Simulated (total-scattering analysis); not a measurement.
# Liquid Mg: g(r) and the number of neighbours

450 atoms of liquid Mg at 1060 K were simulated by classical molecular dynamics, EAM Mg potential (Sun et al., Phys. Rev. B 73, 024116 (2006)). The density is 1.49 g/cm³. All curves are averages over 8.4 ps. How it was made: 450 atoms placed at random at 1.59 g/cm³, melted at 1250 K for 8 ps, cooled at 50 K/ps.

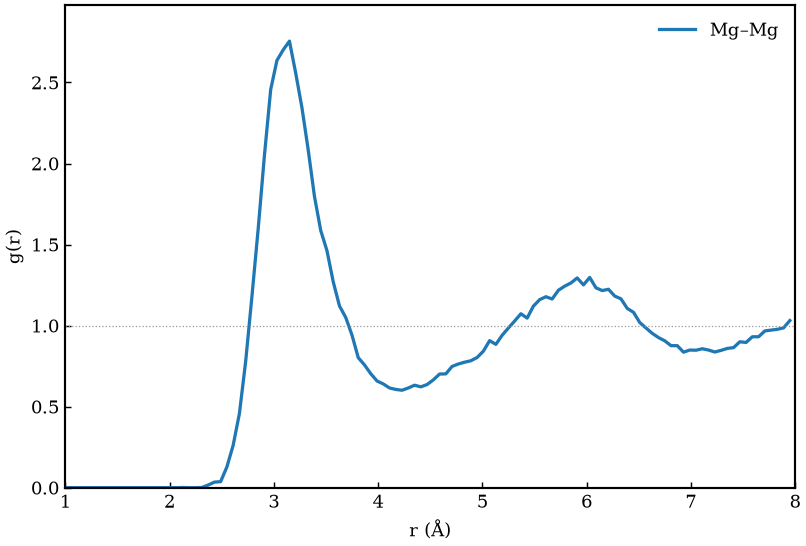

The Mg–Mg curve has its first peak at 3.13 Å and its first minimum at 4.22 Å. Counting up to there gives 11.67 Mg atoms around each Mg. g(r) doesn't fall to zero there (it stays at 0.61), so the count depends somewhat on where the shell is taken to end. At larger r the curves settle towards 1, since the order is only local.

Cost of the run (LAMMPS, dynamics of 13513 steps in all, Mg, 450 atoms): 9.3 s of wall time on 1 thread of Arm Neoverse V2, shared host.
